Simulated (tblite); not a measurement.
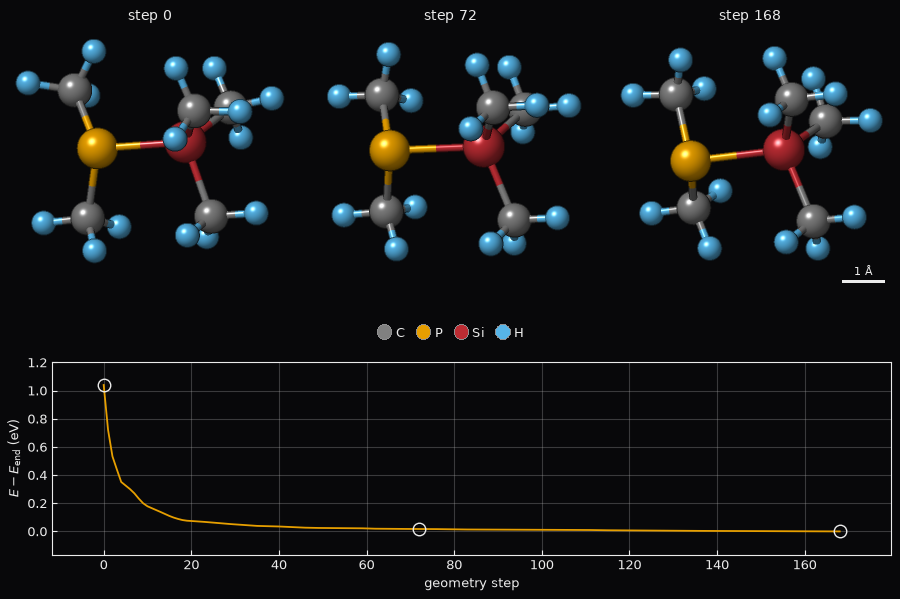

Frames of a relaxation of C₅H₁₅PSi, marked on the history of the run. Style: ball-and-stick. Shown at a tilt.

Method: tblite, GFN2-xTB geometry optimisation, gas phase. 

### Describe the path.

The atom that moves furthest after the best rigid fit is an H atom (0.94 Å). By element the largest moves are H 0.94 Å, C 0.51 Å, P 0.47 Å, Si 0.19 Å. Near-neighbour distances that change, for instance: C–Si 1.835 → 1.920 Å, P–Si 2.197 → 2.270 Å, C–Si 1.867 → 1.909 Å, C–H 1.129 → 1.089 Å. Bond angles that change, for instance: C–P–C 113.8° → 98.0°, C–P–Si 113.5° → 99.2°, C–P–Si 107.4° → 99.0°. Groups turn about C–Si by about 25°. The energy falls by 1.040 eV in 168 geometry steps. From step 0 to 72: an H atom moves most (0.67 Å), energy −1.023 eV. From step 72 to 168: H atoms move most (0.70 Å), energy −0.017 eV.

```json
{"step": "0", "E − E(0), eV": "0.0000"}
{"step": "1", "E − E(0), eV": "-0.3194"}
{"step": "2", "E − E(0), eV": "-0.5069"}
{"step": "3", "E − E(0), eV": "-0.5995"}
{"step": "4", "E − E(0), eV": "-0.6888"}
{"step": "5", "E − E(0), eV": "-0.7142"}
{"step": "6", "E − E(0), eV": "-0.7394"}
{"step": "7", "E − E(0), eV": "-0.7693"}
{"step": "8", "E − E(0), eV": "-0.8067"}
{"step": "9", "E − E(0), eV": "-0.8400"}
{"step": "10", "E − E(0), eV": "-0.8616"}
{"step": "18", "E − E(0), eV": "-0.9594"}
{"step": "27", "E − E(0), eV": "-0.9833"}
{"step": "35", "E − E(0), eV": "-1.0008"}
{"step": "43", "E − E(0), eV": "-1.0103"}
{"step": "52", "E − E(0), eV": "-1.0160"}
{"step": "60", "E − E(0), eV": "-1.0191"}
{"step": "68", "E − E(0), eV": "-1.0223"}
{"step": "77", "E − E(0), eV": "-1.0241"}
{"step": "85", "E − E(0), eV": "-1.0267"}
{"step": "93", "E − E(0), eV": "-1.0278"}
{"step": "101", "E − E(0), eV": "-1.0287"}
{"step": "110", "E − E(0), eV": "-1.0299"}
{"step": "118", "E − E(0), eV": "-1.0326"}
{"step": "126", "E − E(0), eV": "-1.0348"}
{"step": "135", "E − E(0), eV": "-1.0361"}
{"step": "143", "E − E(0), eV": "-1.0375"}
{"step": "151", "E − E(0), eV": "-1.0380"}
{"step": "160", "E − E(0), eV": "-1.0391"}
{"step": "168", "E − E(0), eV": "-1.0400"}
```

Time and hardware: the GFN2-xTB geometry optimisation behind this (22 atoms in its input) took 1.3 s of wall time on one thread of Arm Neoverse V2, with a peak memory of 0.18 GiB. The host was shared with other jobs, which can slow a run.
